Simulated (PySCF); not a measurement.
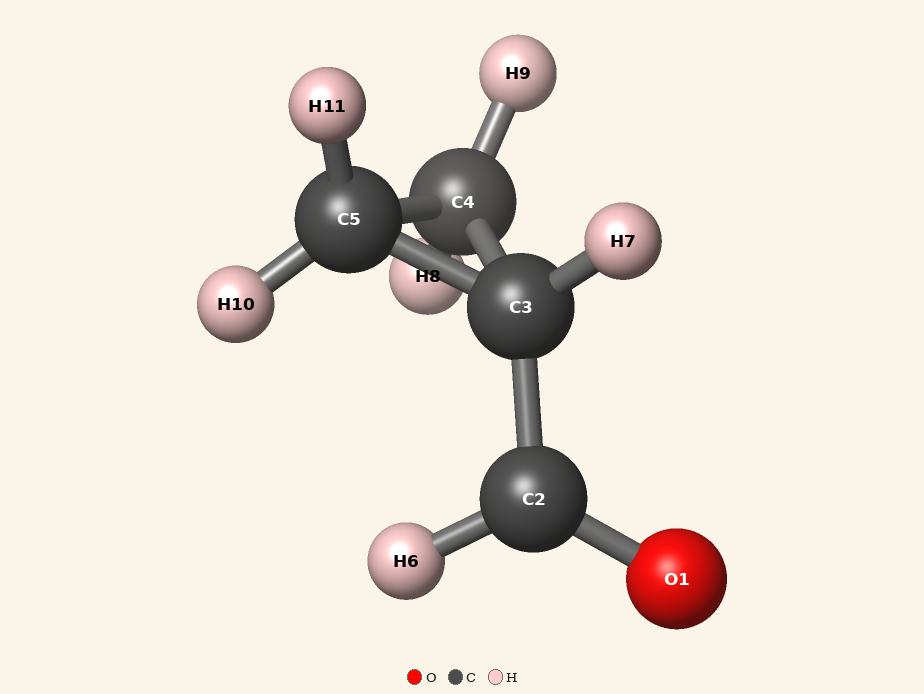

State: charge −1, doublet. The computed structure is the end point of a PBE0-D3(BJ)/def2-SVP optimisation. No frequency run is at hand to confirm it as a minimum. Method: UKS PBE0, IGLO-III on C O, pcH-1 on H, non-relativistic (PySCF 2.14.0). Fermi-contact and spin-dipolar terms alone, no spin-orbit part.

Question: Which nucleus has the largest dipolar (anisotropic) hyperfine coupling?

Answer: 17O at O1: principal values −103.5, 50.0, 53.4 MHz.

List the isotropic and dipolar parts for the nuclei with the largest dipolar parts, one of each equivalent set.

```tsv
atom	isotope	a_iso (MHz)	dipolar part (MHz)
O1	17O	−33.4	−103.5, 50.0, 53.4
C2	13C	81.9	−42.9, −40.1, 83.0
H6	1H	−27.6	−21.4, 1.0, 20.3
C4	13C	136.0	−5.6, −4.3, 9.9
H7	1H	23.1	−4.0, −2.9, 6.9
H8	1H	−5.6	−5.1, −1.3, 6.3
H9	1H	11.9	−3.7, −2.5, 6.2
H10	1H	−1.9	−2.8, −1.9, 4.7
```

Time and hardware: the PySCF run behind this (11 atoms in its input) needed 61 s of wall time on one thread of Arm Neoverse N1, with a peak memory of 0.62 GiB. The host was shared with other jobs.
